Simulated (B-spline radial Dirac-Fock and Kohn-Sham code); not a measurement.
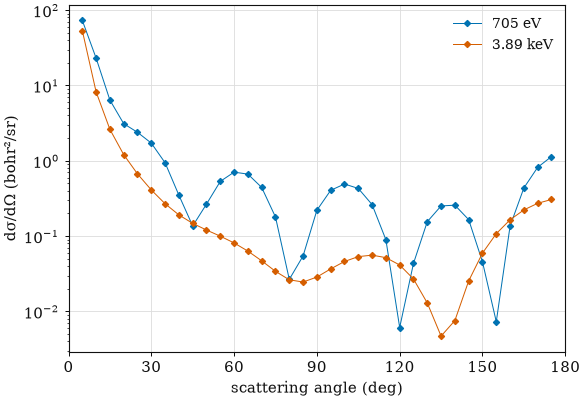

Figure. Differential cross section for elastic electron scattering against angle at 705 eV and 3.89 keV, computed at the marked angles. System: neutral darmstadtium. Level of theory: Dirac partial waves in the static Dirac–Fock field with Furness–McCarthy exchange, no polarisation or absorption; calculated with a B-spline radial code.

Describe what the figure shows.

At 705 eV the cross section is 73.2 bohr²/sr at 5°, 0.22 at 90° and 1.1 at 175°, with minima near 45°, 80°, 120° and 155°; the integral is 12.2 bohr². At 3.89 keV the cross section is 53.7 bohr²/sr at 5°, 0.029 at 90° and 0.31 at 175°, with minima near 85° and 135°; the integral is 6.18 bohr².
